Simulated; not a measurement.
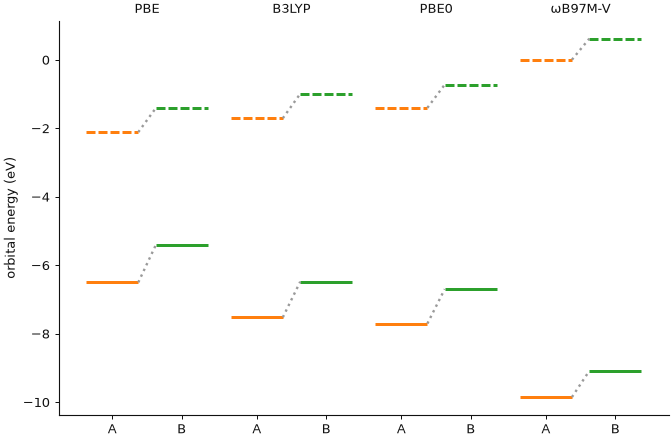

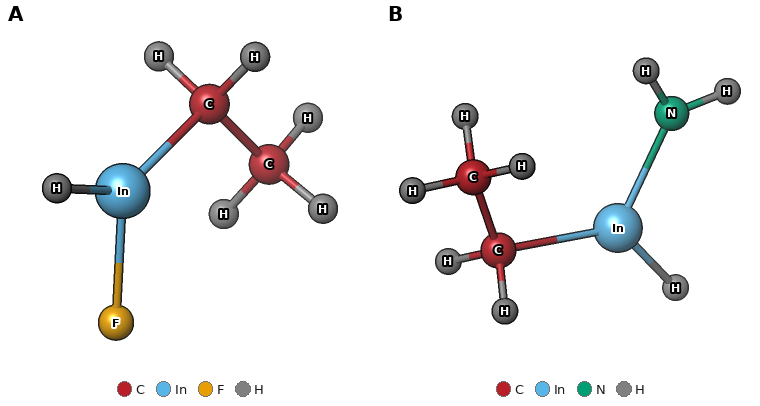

One change: A, C₂H₆FIn (SMILES C[CH2][InH][F]), becomes B, C₂H₈InN (SMILES C[CH2][InH][NH2]). F on In is replaced by NH₂. HOMO (solid) and LUMO (dashed) computed in def2-TZVPP at PBE0-D4/def2-TZVP geometries, both minima by their frequencies, gas phase. Empty levels above zero depend strongly on the basis.

Question: What does the change do to HOMO and LUMO?

Answer: PBE: the HOMO rises by 1.08 eV, the LUMO rises by 0.70 eV, and the separation goes from 4.39 to 4.00 eV. B3LYP: the HOMO rises by 1.04 eV, the LUMO rises by 0.71 eV, and the separation goes from 5.82 to 5.49 eV. PBE0: the HOMO rises by 1.01 eV, the LUMO rises by 0.68 eV, and the separation goes from 6.30 to 5.97 eV. ωB97M-V: the HOMO rises by 0.76 eV, the LUMO rises by 0.61 eV, and the separation goes from 9.86 to 9.71 eV.

Question: Do the functionals agree on the effect?

Answer: They agree on the direction for both levels; the HOMO shift lies between 0.76 and 1.08 eV and the LUMO shift between 0.61 and 0.71 eV, while the separations themselves differ by up to 5.7 eV between functionals.

Known limits of this run: core potentials past krypton; spin-orbit coupling is left out, and with In it can shift these values; one conformer of each flexible molecule.
